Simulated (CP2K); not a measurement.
**[CuH2]− (SMILES [H][Cu-][H]): GFN1-xTB**

What is the energy difference between two shapes of [CuH2]− at GFN1-xTB? 

Program for the calculation: CP2K 2026.2.

3 further runs of the same task are left out: 1 that didn't finish, 2 set aside as unsound or not needed.

## Step 1: The system as given

[CuH2]− has 3 atoms, charge -1, and is taken as a singlet. SMILES: `[H][Cu-][H]`. Geometry: a GFN2-xTB relaxation, a rough one for these elements and not checked as a minimum.

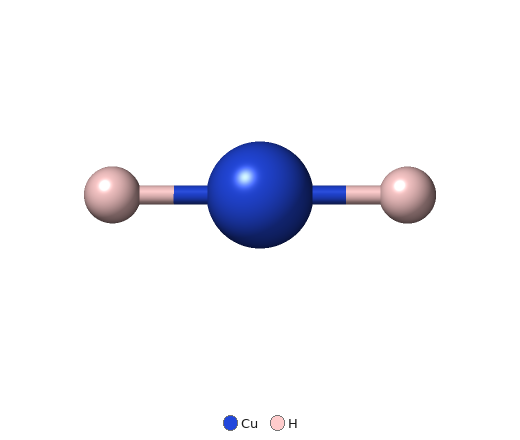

Viewed from a chosen angle; copper blue, hydrogen pink.

## Step 2: Energy and forces at GFN1-xTB

The input, molecule.xyz:

```xyz
3

Cu     0.000160     0.000090     0.000010
H     -0.017570    -0.021680     1.552660
H      0.017410     0.021590    -1.552670
```

The input, job.inp:

```
&GLOBAL
  PROJECT job
  RUN_TYPE ENERGY_FORCE
  PRINT_LEVEL MEDIUM
&END GLOBAL

&FORCE_EVAL
  METHOD QS
  &DFT
    CHARGE -1
    MULTIPLICITY 1
    &QS
      METHOD XTB
      EPS_DEFAULT 1.0E-10
      &XTB
        GFN_TYPE TBLITE
        &TBLITE
          METHOD GFN1
        &END TBLITE
        CHECK_ATOMIC_CHARGES F
      &END XTB
    &END QS
    &POISSON
      PERIODIC NONE
      POISSON_SOLVER ANALYTIC
    &END POISSON
    &SCF
      SCF_GUESS ATOMIC
      EPS_SCF 1.0E-06
      MAX_SCF 150
      ADDED_MOS 8
      &DIAGONALIZATION
        ALGORITHM STANDARD
      &END DIAGONALIZATION
      &MIXING
        METHOD DIRECT_P_MIXING
        ALPHA 0.4
      &END MIXING
      &SMEAR ON
        METHOD FERMI_DIRAC
        ELECTRONIC_TEMPERATURE [K] 300
      &END SMEAR
    &END SCF
    &PRINT
      &MOMENTS
        PERIODIC F
        REFERENCE COM
        MAX_MOMENT 1
      &END MOMENTS
      &MO ON
        ENERGIES T
        OCCUPATION_NUMBERS T
        NDIGITS 6
        &EACH
          QS_SCF 0
        &END EACH
        ADD_LAST NUMERIC
      &END MO
      &HIRSHFELD OFF
      &END HIRSHFELD
    &END PRINT
  &END DFT
  &SUBSYS
    &CELL
      ABC [angstrom] 8 8 11.1
      PERIODIC NONE
    &END CELL
    &TOPOLOGY
      COORD_FILE_NAME molecule.xyz
      COORD_FILE_FORMAT XYZ
      &CENTER_COORDINATES
      &END CENTER_COORDINATES
    &END TOPOLOGY
  &END SUBSYS
  &PRINT
    &FORCES ON
    &END FORCES
  &END PRINT
&END FORCE_EVAL
```

Run with:

```sh
$ OMP_NUM_THREADS=1 cp2k.psmp -i job.inp -o job.out
```

Output:

```text
CP2K| version string:                                       CP2K version 2026.2
[...]
 GLOBAL| Method name                                                        CP2K
[...]
 GLOBAL| Run type                                                   ENERGY_FORCE
[...]
                             - Atoms:                                          3
[...]
                             - Spherical basis functions:                     13
[...]
 Number of electrons:                                                         14
[...]
  *** SCF run converged in     7 steps ***
[...]
  Fermi energy:                                                 0.06718313376035
[...]
 TB_DIPOLE| Moment [Debye]          0.00060423       0.00033969       0.00006311
 TB_DIPOLE| Derivative [a.u.]       0.00000000       0.00000000       0.00000000
[...]
 ENERGY| Total FORCE_EVAL ( QS ) energy [hartree]             -5.779961085972436
 FORCES| Atomic forces [hartree/bohr]
 FORCES|   Atom     x               y               z               |f|
 FORCES|      1 -6.86718250E-06 -3.83651248E-06 -3.89021333E-06   8.77557880E-06
 FORCES|      2  5.10942982E-05  6.08743768E-05 -4.22913133E-03   4.22987803E-03
 FORCES|      3 -4.42271157E-05 -5.70378643E-05  4.23302154E-03   4.23363682E-03
 FORCES| Sum     1.55854062E-19 -1.28749008E-19 -5.20417043E-18
 FORCES| Total atomic force                                       5.20809530E-18
[...]
```

It took 0.43 s on 1 thread of Arm Neoverse N1, shared host; peak memory 0.14 GiB.

## Step 3: The distorted shape at the same level

The input, molecule.xyz:

```xyz
3

Cu     0.018257    -0.006279    -0.000053
H     -0.032806    -0.042254     1.590253
H      0.012201     0.037529    -1.578833
```

The input, run.inp:

```
&FORCE_EVAL
  METHOD QS
  &DFT
    CHARGE -1
    &QS
      METHOD XTB
      EPS_DEFAULT 1.0E-10
      &XTB
        GFN_TYPE TBLITE
        &TBLITE
          METHOD GFN1
        &END TBLITE
        CHECK_ATOMIC_CHARGES F
      &END XTB
    &END QS
    &POISSON
      PERIODIC NONE
      POISSON_SOLVER ANALYTIC
    &END POISSON
    &SCF
      SCF_GUESS ATOMIC
      EPS_SCF 1.0E-06
      MAX_SCF 150
      ADDED_MOS 8
      &DIAGONALIZATION
        ALGORITHM STANDARD
      &END DIAGONALIZATION
      &MIXING
        METHOD DIRECT_P_MIXING
        ALPHA 0.4
      &END MIXING
      &SMEAR ON
        METHOD FERMI_DIRAC
        ELECTRONIC_TEMPERATURE [K] 300
      &END SMEAR
    &END SCF
    &PRINT
      &MOMENTS
        PERIODIC F
        REFERENCE COM
        MAX_MOMENT 1
      &END MOMENTS
      &MO ON
        ENERGIES T
        OCCUPATION_NUMBERS T
        NDIGITS 6
        &EACH
          QS_SCF 0
        &END EACH
        ADD_LAST NUMERIC
      &END MO
      &HIRSHFELD OFF
      &END HIRSHFELD
    &END PRINT
  &END DFT
  &SUBSYS
    &CELL
      ABC 8.1 8.1 11.2
      PERIODIC NONE
    &END CELL
    &TOPOLOGY
      COORD_FILE_NAME molecule.xyz
      COORD_FILE_FORMAT XYZ
      &CENTER_COORDINATES
      &END CENTER_COORDINATES
    &END TOPOLOGY
  &END SUBSYS
  &PRINT
    &FORCES ON
    &END FORCES
  &END PRINT
&END FORCE_EVAL

&GLOBAL
  PROJECT_NAME run
  RUN_TYPE ENERGY_FORCE
  PRINT_LEVEL MEDIUM
&END GLOBAL
```

Run with:

```sh
$ OMP_NUM_THREADS=1 cp2k.psmp run.inp > run.out
```

Output:

```text
CP2K| version string:                                       CP2K version 2026.2
[...]
 GLOBAL| Method name                                                        CP2K
[...]
 GLOBAL| Run type                                                   ENERGY_FORCE
[...]
                             - Atoms:                                          3
[...]
                             - Spherical basis functions:                     13
[...]
 Number of electrons:                                                         14
[...]
  *** SCF run converged in     7 steps ***
[...]
  Fermi energy:                                                 0.06588532173984
[...]
 TB_DIPOLE| Moment [Debye]          0.07313564      -0.00962161      -0.02975121
 TB_DIPOLE| Derivative [a.u.]       0.00000000       0.00000000       0.00000000
[...]
 ENERGY| Total FORCE_EVAL ( QS ) energy [hartree]             -5.778805792880441
 FORCES| Atomic forces [hartree/bohr]
 FORCES|   Atom     x               y               z               |f|
 FORCES|      1 -9.66344825E-04  8.71523616E-05  1.86284948E-03   2.10038712E-03
 FORCES|      2  6.40009255E-04  2.05657320E-04 -1.09164590E-02   1.09371378E-02
 FORCES|      3  3.26335570E-04 -2.92809681E-04  9.05360951E-03   9.06421963E-03
 FORCES| Sum    -2.71050543E-19  2.71050543E-19  5.20417043E-18
 FORCES| Total atomic force                                       5.21826855E-18
[...]
```

Run time: 0.44 s. Hardware: 1 thread of Arm Neoverse N1, shared host; peak memory 0.14 GiB.

## Step 4: What came out

Level: GFN1-xTB.

```
                                 quantity        value
                first shape: total energy  -5.77996 Eh
                 first shape: HOMO energy     -3.97 eV
                 first shape: LUMO energy      2.76 eV
               first shape: HOMO–LUMO gap      6.73 eV
    first shape: largest force on an atom   0.218 eV/Å
            distorted shape: total energy  -5.77881 Eh
             distorted shape: HOMO energy     -4.01 eV
             distorted shape: LUMO energy      2.72 eV
           distorted shape: HOMO–LUMO gap      6.73 eV
distorted shape: largest force on an atom   0.562 eV/Å
   energy change with the atoms displaced     0.031 eV
```

**Reading.** With the atoms displaced the energy rises by 0.03 eV (0.7 kcal/mol). The first shape isn't relaxed at this level, so the change isn't measured from a minimum.
